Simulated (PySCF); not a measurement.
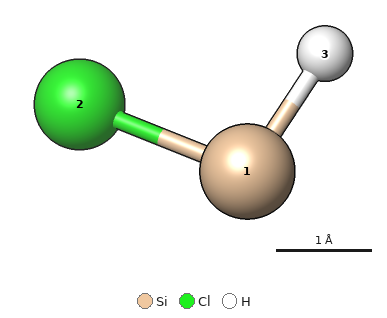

**Figure 1.** The structure (ball-and-stick view, seen at a tilt; atoms are numbered from 1 in the order of the input). Bond lengths as drawn: Cl–Si 2.08 Å and H–Si 1.53 Å.

# SiHCl (charge +1): single-point calculation

System: SiHCl, charge +1, multiplicity 2.
Method: PBE/def2-TZVPP, UKS, dispersion D4 (PySCF 2.14.0).

The geometry was optimised with PBE0-D4/def2-TZVP.

Input (run.py)
```python
from pyscf import gto, dft

molecule = gto.Mole()
molecule.atom = [
    ('Si', (-0.557602, 0.544397, -0.225188)),
    ('Cl', (1.278043, 0.339201, 0.725399)),
    ('H', (-0.745336, -0.955009, -0.460367)),
]
molecule.spin = 1
molecule.verbose = 3
molecule.charge = 1
molecule.max_memory = 1860
molecule.basis = 'def2-tzvpp'
molecule.build()

mf = dft.UKS(molecule)
mf.xc = 'pbe'
mf.grids.level = 5
mf.conv_tol = 1e-10
mf.disp = 'd4'
mf.kernel()
if not mf.converged:
    mf = mf.newton().run(mf.mo_coeff, mf.mo_occ)

e_tot = mf.e_tot
print('Final energy', e_tot)
```

Machine: 1 thread of Arm Neoverse V2, 24 GiB of memory available, shared host.

Run as:
```bash
OMP_NUM_THREADS=1 python run.py
```

The program's output
```
WARN: HOMO -0.230032309179556 >= LUMO -0.230032309179553

converged SCF energy = -749.629013019286  <S^2> = 0.75484267  2S+1 = 2.0048368
Final energy -749.6290130192864
```

Summary

```tsv
quantity	value
outcome	converged
total energy	−749.629013 hartree
dispersion energy	−0.001550 hartree
basis functions	98
⟨S²⟩	0.755
wall time	15 s
peak memory	0.48 GiB
```

Remarks

Further notes kept with the run: dipole of an ion depends on the origin.
